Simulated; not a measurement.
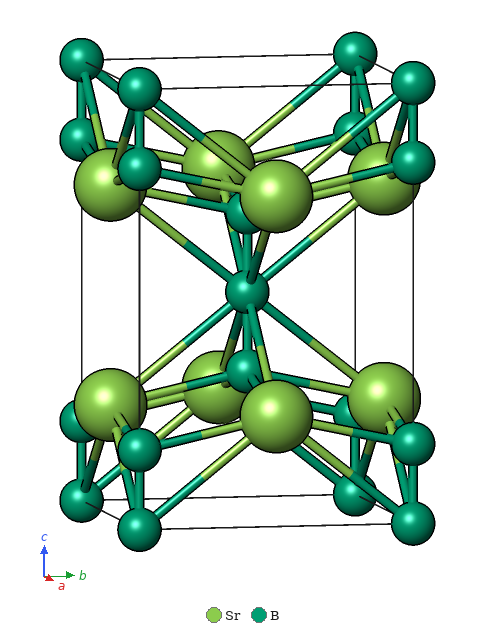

Crystal structure, ball-and-stick style, seen slightly off an axis. The conventional unit cell is drawn as a box. Cell: a = 5.49 Å, b = 5.49 Å, c = 8.69 Å, α = 90.00°, β = 90.00°, γ = 90.00°.

It goes back to a random cell made by a generator, so it need not be a real form of the compound. Earlier steps of the study may have refined or changed the cell and positions. It was run through an electronic-structure code as a DFT input.

Notes on the structure:

The material is Sr2B3. The structure has I4/mmm (No. 139) symmetry and a body-centred tetragonal lattice. Cell content 4 Sr, 6 B; Z = 2. Taking every contact within bonding distance, one finds Sr 8 and B 5 to 10 (mean 6.7).

Setup: DFT PBE, scalar-relativistic, plane waves, PAW; plane-wave cutoff 420 eV, k-points about 0.16 Å⁻¹ apart, Gaussian smearing of 0.1 eV, no spin polarisation.

Classify it as metallic or gapped, with the value.

A metal: bands cross the Fermi level.

What net charge does each kind of atom have (Bader)?

Sr +1.34 e; B -0.94 to -0.80 e.

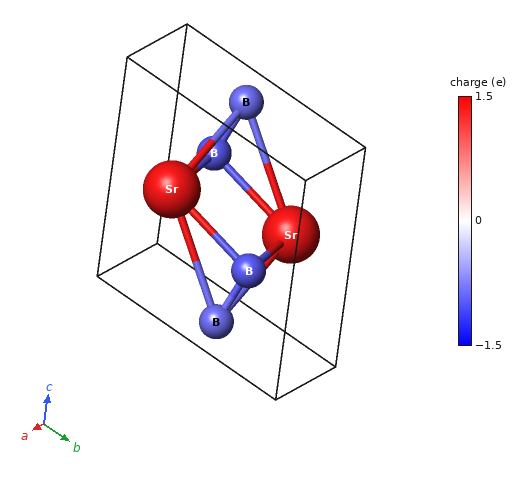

The atoms coloured by those charges. The run's cell of 5 atoms is drawn in a reduced setting, so axes and origin can differ from the first picture.

Has the structure come to rest?

Yes. All forces vanish to within 0.01 eV/Å. The pressure is 0.0 GPa, close to zero.

The PBE single point behind this (5 atoms in its input) took 3.8 min on one thread of Intel Xeon Platinum 8259CL (Skylake/Cascade Lake), with a peak memory of 0.7 GiB. Launch command: `dft run input.yaml --threads 1 --pin off --max-ram 2560MiB --backend cpu --events-out ev --progress --plain --runs-dir out`. The host was shared with other jobs. The program was a development build.
